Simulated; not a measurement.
Consider W wire along [110], 11 atoms a period.

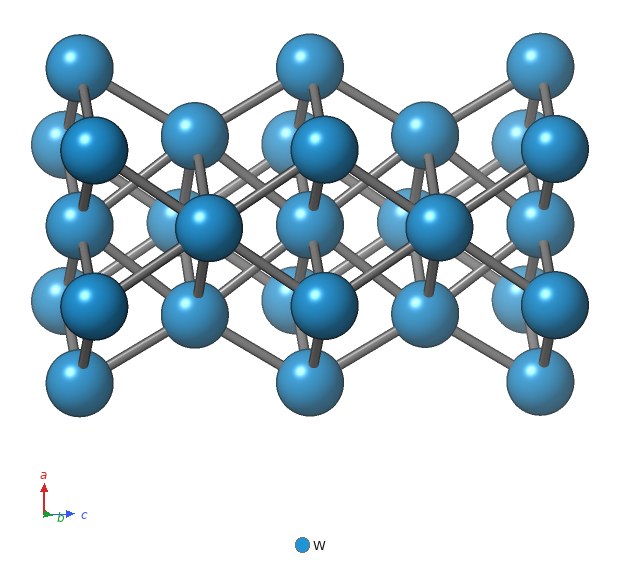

The structure (tungsten blue). 1×1×2 cells are drawn. Some periodic images of atoms are drawn too.

The cell holds 11 atoms: 11 W. Cell: a = 13.140 Å, b = 11.283 Å, c = 4.370 Å, α = 90.0°, β = 90.0°, γ = 90.0°. Vacuum lies along a and b. The structure's axis is c.

```xyz
11
Lattice="13.1400 0.0000 0.0000 0.0000 11.2830 0.0000 0.0000 0.0000 4.3704" Properties=species:S:1:pos:R:3
W     3.6067    5.6415    0.0000
W     5.0996    7.7684    0.0000
W     6.5700    5.6415    0.0000
W     8.0404    7.7684    0.0000
W     9.5333    5.6415    0.0000
W     4.8908    5.6415    2.1852
W     6.5700    3.5752    2.1852
W     6.5700    7.7079    2.1852
W     8.2492    5.6415    2.1852
W     5.0996    3.5147    0.0000
W     8.0404    3.5147    0.0000
```

Method: DFT PBE, plane waves, PAW; bands of a perfect wire; PAW set soft_1. Settings: cutoff 420 eV, 1×1×19 k-mesh, smearing width 0.05 eV, PAW set soft 1. Spin-orbit coupling is left out.

Q: Give the electronic bands at this level of theory.

An even count of 154 valence electrons could fill 77 bands, but bands overlap in energy here, so the system is a metal. Of the bands kept, 3 cross the Fermi level on this path.

The electronic bands at the labelled points (eV, zero at the Fermi level):

| point | band 74 | band 75 | band 76 | band 77 | band 78 | band 79 | band 80 | band 81 |
| --- | --- | --- | --- | --- | --- | --- | --- | --- |
| Γ | -0.81 | -0.70 | -0.44 | -0.20 | -0.08 | -0.03 | 0.12 | 0.35 |
| Z | -0.70 | -0.59 | -0.53 | 0.04 | 0.20 | 0.26 | 0.38 | 0.53 |

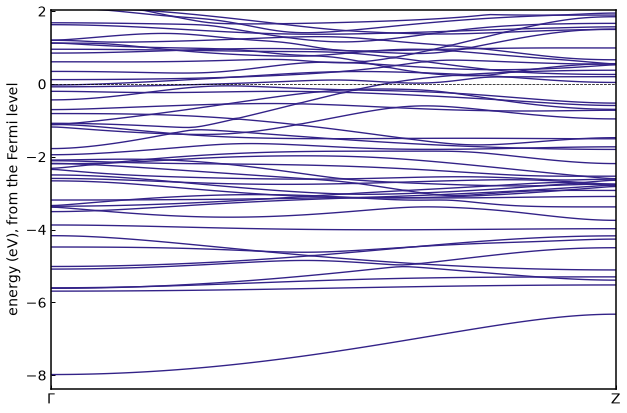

Electronic bands along the path.

Cost of the run (SCF, bands and DOS, PBE, W, 11 atoms, k-mesh 1×1×19, cutoff 420 eV): 76 s of wall time on 4 threads of Intel Xeon Platinum 8259CL at 2.50GHz (Skylake/Cascade Lake), shared host.

[Logs are printed without paths, hosts, clocks, repeated set-up lines and the standing remarks that a program may print on its own settings, such as how far it seeks lower states.]

[Hosts, paths, dates, database ids (printed as entryN), source tags and the programs' standing remarks are cut or masked in the printed files.]
